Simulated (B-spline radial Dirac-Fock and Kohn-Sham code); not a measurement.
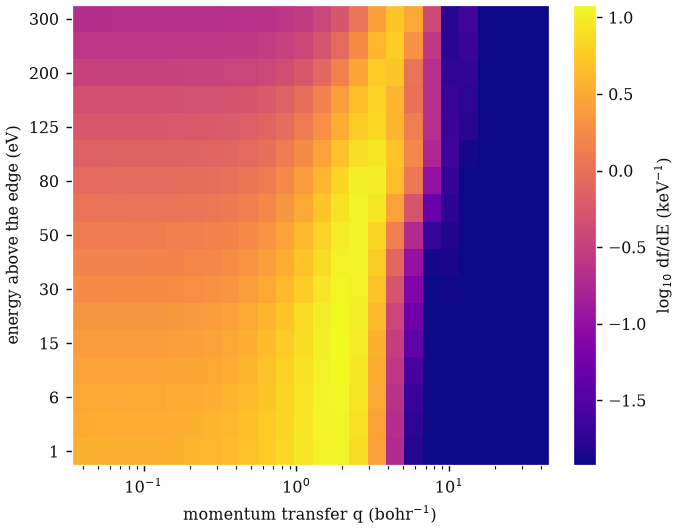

The generalised oscillator strength of one subshell against momentum transfer and energy above the edge (a Bethe surface; one row an energy, not to scale). Species: the darmstadtium atom, P1 (6s) edge at 124.2 eV (a computed orbital energy). Method: first Born approximation, a Dirac–Hartree–Slater potential with a Latter tail, continuum alone (no white lines) (computed with a B-spline radial atomic code).

> What is the optical limit 100 eV above the edge?

0.704 keV⁻¹.

> Is there a maximum at finite q at 100 eV above the edge?

Yes, 8.86 keV⁻¹ near q = 3.3 bohr⁻¹.
